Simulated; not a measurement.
SiH$_{5}$SF: several calculations on one system

### Relaxation

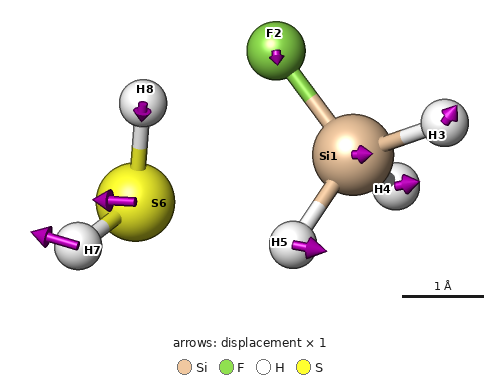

A relaxation of SiH5SF. The starting structure is drawn; purple arrows show the displacements, at their true length. The two geometries are superimposed by the best rigid fit.

Style: ball-and-stick. Shown at a tilt.

The run was meant to prepare an end point of a later path (reaction) calculation, from a guessed geometry; whether the relaxed structure still is that end point isn't judged here.

The calculation used an electronic-structure code, RKS PBE0/6-31G*.

Input file:
```yaml
crystal:
  periodic: [false, false, false]
  atoms:
    - { symbol: Si, position_ang: [0.26931, 0.054728, -0.106661] }
    - { symbol: F, position_ang: [0.132024, -0.113555, 1.485107] }
    - { symbol: H, position_ang: [1.723397, -0.020416, -0.421835] }
    - { symbol: H, position_ang: [-0.257293, 1.371902, -0.532676] }
    - { symbol: H, position_ang: [-0.42546, -1.063016, -0.792204] }
    - { symbol: S, position_ang: [-2.931342, 0.154596, 0.929764] }
    - { symbol: H, position_ang: [-3.141853, -1.149883, 0.675212] }
    - { symbol: H, position_ang: [-1.956582, -0.107157, 1.863791] }
basis:
  gaussian: { orbitals: "6-31G*" }
hamiltonian:
  xc: pbe0
relax:
  f_tol: 0.03
  max_steps: 50
```

Run as
```bash
dft run input.yaml --threads 1 --pin off --max-ram 2048MiB --backend cpu --events-out ev --progress --plain --runs-dir out
```

**Describe the change and its energy.**

Over 12 accepted moves (13 points after the start) the energy falls by 7.82 kJ/mol. The largest force component goes from 0.63 to 0.028 eV/Å. The line search rejected the trial step at point 2 of the run, counted from 0. The forces were under the threshold at step 4 (counted from 0), but the run went on from there. H7 moves most after the best rigid fit: 0.65 Å. Largest moves by element: H 0.65 Å, S 0.59 Å, Si 0.28 Å, F 0.19 Å. Some distances before and after: S6–H8 1.375 → 1.346 Å, Si1–F2 1.607 → 1.619 Å.

### Relaxation

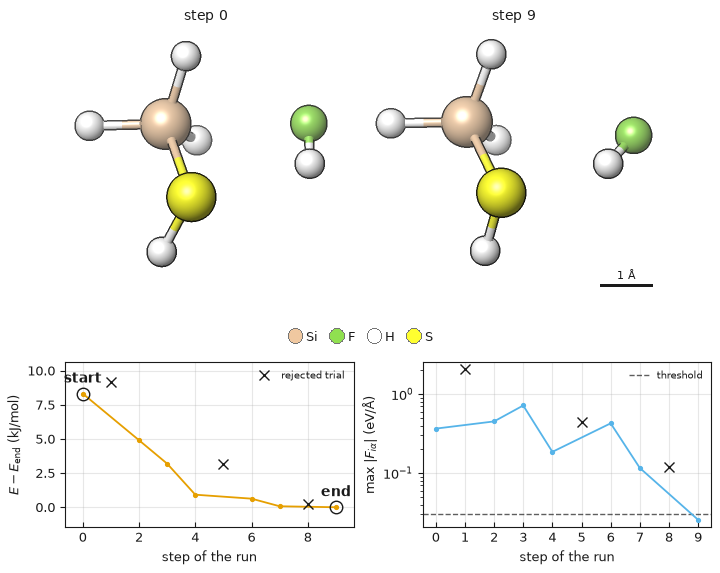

First and last geometry of a relaxation of SiH5SF, with the history of the run. Style: ball-and-stick. Shown at a tilt.

The run was meant to prepare an end point of a later path (reaction) calculation, from a guessed geometry; whether the relaxed structure still is that end point isn't judged here.

Level of theory: RKS PBE0/6-31G*.

Input file:
```yaml
crystal:
  periodic: [false, false, false]
  atoms:
    - { symbol: Si, position_ang: [-0.500784, -0.093212, -0.432358] }
    - { symbol: F, position_ang: [0.07115, 0.67568, 2.197385] }
    - { symbol: H, position_ang: [0.525436, -0.950284, 0.213179] }
    - { symbol: H, position_ang: [-0.12031, 1.335956, -0.492034] }
    - { symbol: H, position_ang: [-0.726087, -0.593362, -1.820544] }
    - { symbol: S, position_ang: [-2.41642, -0.154727, 0.569303] }
    - { symbol: H, position_ang: [-2.666178, -1.462269, 0.370857] }
    - { symbol: H, position_ang: [-0.754607, 0.369419, 2.494713] }
basis:
  gaussian: { orbitals: "6-31G*" }
hamiltonian:
  xc: pbe0
relax:
  f_tol: 0.03
  max_steps: 50
```

Command:
```bash
dft run input.yaml --threads 1 --pin off --max-ram 2048MiB --backend cpu --events-out ev --progress --plain --runs-dir out
```

### What do the curves and the structures tell?

It converged. F2 moves most after the best rigid fit: 0.41 Å. Largest moves by element: F 0.41 Å, H 0.33 Å, Si 0.14 Å, S 0.10 Å. Near-neighbour distances that change, for instance: F2–H8 0.930 → 0.942 Å, Si1–S6 2.163 → 2.168 Å, Si1–H5 1.493 → 1.487 Å. Among the angles between lasting bonds that change: H5–Si1–S6 106.7° → 109.5°, H3–Si1–S6 113.2° → 110.7°. Over 6 accepted moves (9 points after the start) the energy falls by 8.32 kJ/mol. Largest force component: 0.37 eV/Å at the start, 0.026 eV/Å at the end. The line search rejected the trial steps at points 1, 5, 8 of the run, counted from 0.

| step | E − E(0), kJ/mol | largest force component, eV/Å | note |
| --- | --- | --- | --- |
| 0 | 0.00 | 0.3665 |  |
| 1 | 0.86 | 2.0694 | rejected |
| 2 | -3.41 | 0.4523 |  |
| 3 | -5.13 | 0.7196 |  |
| 4 | -7.40 | 0.1861 |  |
| 5 | -5.17 | 0.4490 | rejected |
| 6 | -7.69 | 0.4278 |  |
| 7 | -8.25 | 0.1163 |  |
| 8 | -8.08 | 0.1191 | rejected |
| 9 | -8.32 | 0.0256 |  |

Limits of the set-up: the start holds two separate molecules, 2.6 Å apart at their closest, whose relative position is a soft coordinate and is computed without a dispersion correction.

### Path

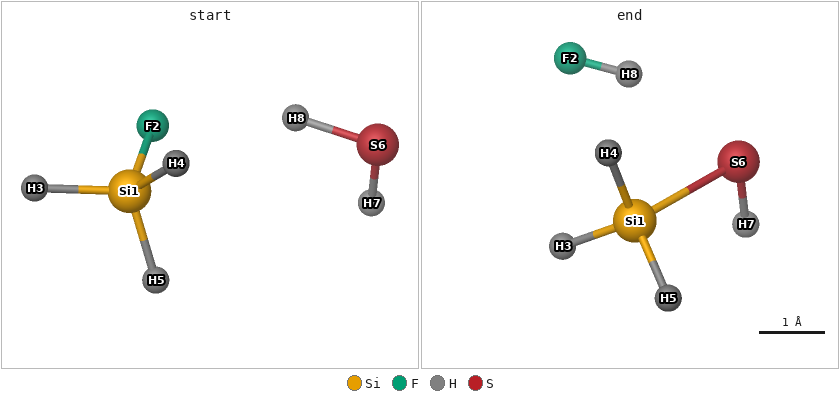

The two relaxed end points of a path for SiH5SF, made up at the start of SiH3F and H$_{2}$S. Style: ball-and-stick. Shown at a tilt.

Computed with an electronic-structure code, RKS PBE0/6-31G*.

Set-up: 5 movable images; climbing image; force threshold 0.05 eV/Å; iteration limit 60.

Start:
```xyz
8

Si    0.5181    0.0872   -0.2289
F     0.0828   -0.1797    1.3074
H     1.9996    0.0070   -0.3133
H     0.0566    1.4380   -0.6355
H    -0.0963   -0.9542   -1.0913
S    -3.4172    0.0603    1.2449
H    -3.5813   -1.2702    1.1349
H    -2.1501   -0.0612    1.6823
```

End:
```xyz
8

Si   -0.3919   -0.1074   -0.5285
F    -0.3272    0.7169    2.6363
H     0.5873   -0.9286    0.2236
H    -0.0358    1.3292   -0.5066
H    -0.4935   -0.6049   -1.9266
S    -2.3434   -0.1896    0.4126
H    -2.4257   -1.5303    0.5020
H    -1.1576    0.4419    2.2878
```

Predict the minimum-energy path and its barrier.

Answer. The energy climbs by 170.6 kJ/mol to image 4 and then falls by 102.4 kJ/mol, so the end point sits at +68.2 kJ/mol. Breaking: S6–H8 (1.35 → 1.68 at the top → 2.31 Å), Si1–F2 (1.62 → 1.95 at the top → 3.27 Å). Forming: F2–H8 (2.27 → 1.11 at the top → 0.94 Å), Si1–S6 (4.20 → 2.43 at the top → 2.17 Å). The band converged in 13 iterations. The largest component of the band force went from 6.6 to 0.022 eV/Å. The climbing image converged on the top of the path. Its vibrational analysis gives one imaginary mode (590i cm⁻¹), as a transition state must have.

Energies of the converged images:

```csv
image,path (Å),E (kJ/mol)
0,0.00,0.0
1,0.68,0.4
2,1.37,8.4
3,2.05,68.6
4,2.74,170.6
5,3.70,94.4
6,4.66,68.2
```

The geometry at the top of the path:

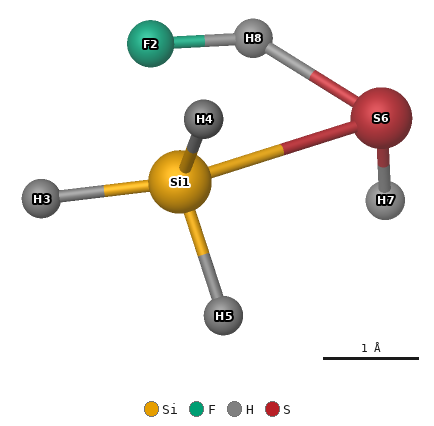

Limits of the set-up: the start holds two separate molecules, 2.3 Å apart at their closest, whose relative position is a soft coordinate and is computed without a dispersion correction.

Wall times: PBE0/6-31G* relaxation (2 runs, 8 atoms), 25 to 52 s each; PBE0/6-31G* vibrational analysis, 76 s; PBE0/6-31G* path search (8 atoms), 3.5 min. They ran on one thread of AMD EPYC 7R43 (Zen 3). The times give a sense of scale, and aren't a controlled comparison. The hosts were shared, and the program was a development build.
